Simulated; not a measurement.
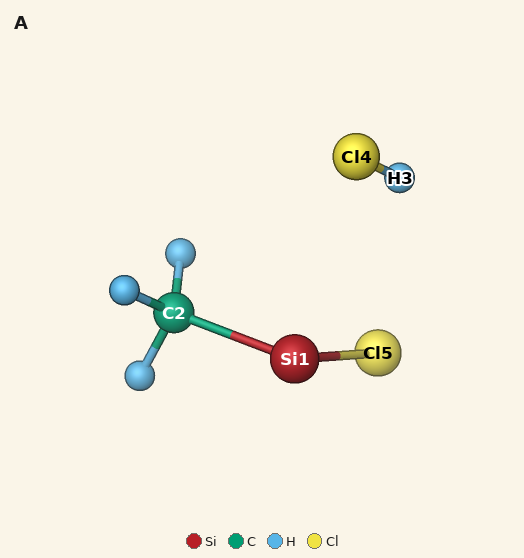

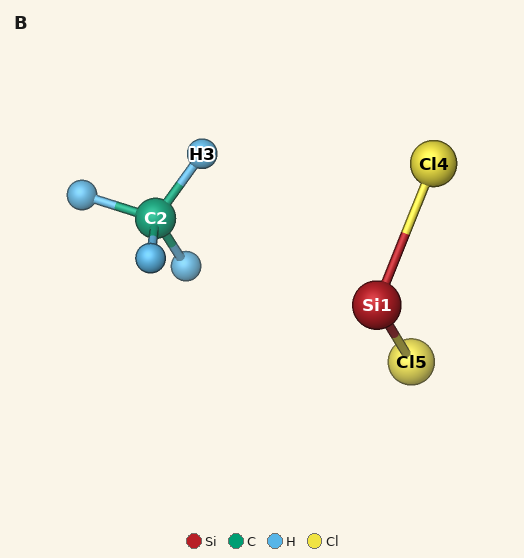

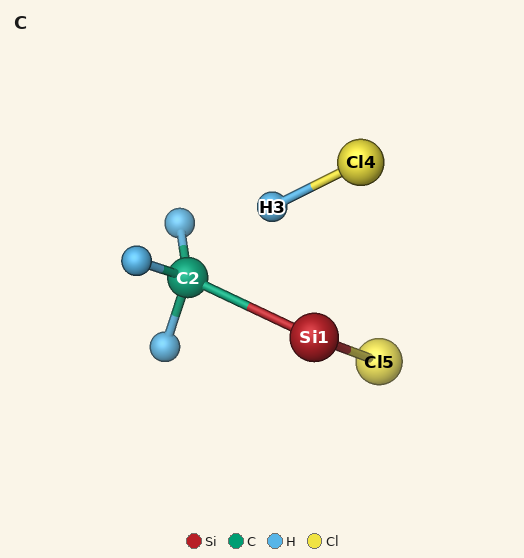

Three stationary points along one reaction path, in mixed order. Sticks follow a distance rule, so a partial bond may show as a full stick or not at all. The species is neutral and a spin singlet. Geometries: PBE0-D4/def2-TZVP; all other levels are single points on them, and energies count from the start as drawn. Program: an electronic-structure code. In CBS estimates cores are frozen, and CCSD(T) − MP2 is taken in the smaller basis.

**Which panel shows the transition state?**

C.

**Which bonds form and which break from A to B?**

Formed: Si1–Cl4, C2–H3; broken: Si1–C2, H3–Cl4. At the saddle point Si1···Cl4 is 2.47 Å, C2···H3 is 1.53 Å, Si1···C2 is 2.03 Å, H3···Cl4 is 1.46 Å.

Give the electronic barrier and the reaction energy from A to B in eV (no zero-point energy) with CCSD(T)/CBS (MP2 limit from def2-TZVPP and def2-QZVPP plus CCSD(T) − MP2); direct RPA on PBE orbitals (frozen core)/def2-TZVPP; BLYP-D4/def2-TZVPP; PBE-QIDH (frozen core)/def2-TZVPP; ωB97X-V/def2-TZVPP.

```csv
level,barrier,reaction energy
CCSD(T)/CBS (MP2 limit from def2-TZVPP and def2-QZVPP plus CCSD(T) − MP2),0.641,−1.384
direct RPA on PBE orbitals (frozen core)/def2-TZVPP,0.695,−1.374
BLYP-D4/def2-TZVPP,0.486,−1.433
PBE-QIDH (frozen core)/def2-TZVPP,0.527,−1.367
ωB97X-V/def2-TZVPP,0.639,−1.364
```

Cost: 12 of the runs behind this (inputs of 8 atoms) took 1.5 to 6 s of wall time each (median 3.7 s), on 4 threads (processor not recorded). Of these: BLYP-D4/def2-TZVPP (3 runs), 1.5 to 2.1 s each; wB97X-V/def2-TZVPP (3 runs), 4 to 6 s each. This isn't a like-for-like benchmark. The program was a development build.
